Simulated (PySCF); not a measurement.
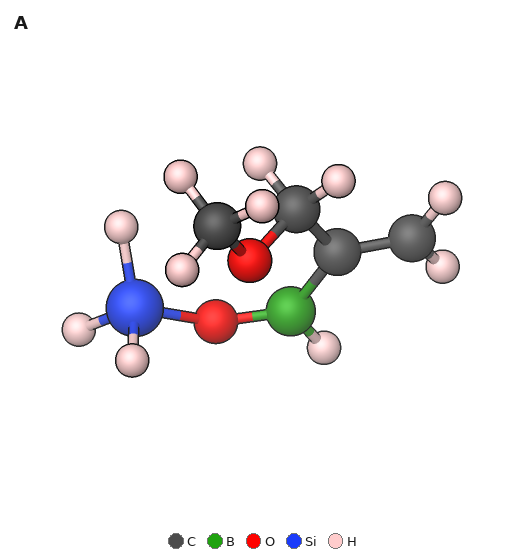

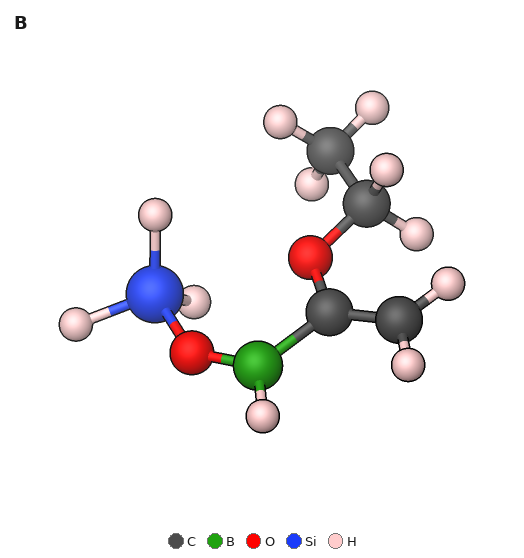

2 stationary structures of one formula. Geometries: GFN2-xTB. Electronic energies: PBE0/pcSseg-1 (PySCF 2.14.0), without zero-point energy. No frequency run is at hand to confirm each as a minimum. Each is one conformer, not always the lowest.

Which is lowest in energy, and by how much?

Answer. B is lowest; A lies 0.424 eV above it. A is `C=C(BO[SiH3])COC`, B is `C=C(BO[SiH3])OCC`.

The geometry is semi-empirical. Around B, Si such bond lengths and angles can be off by a tenth of an ångström or more and by several degrees, and values that hang on the shape move with them.

Of two timed runs behind this (PBE0/pcSseg-1 NMR shielding; inputs of 19 atoms), the shorter took 62 s of wall time and the longer 63 s, on one thread of Arm Neoverse N1. The hosts were shared with other jobs.
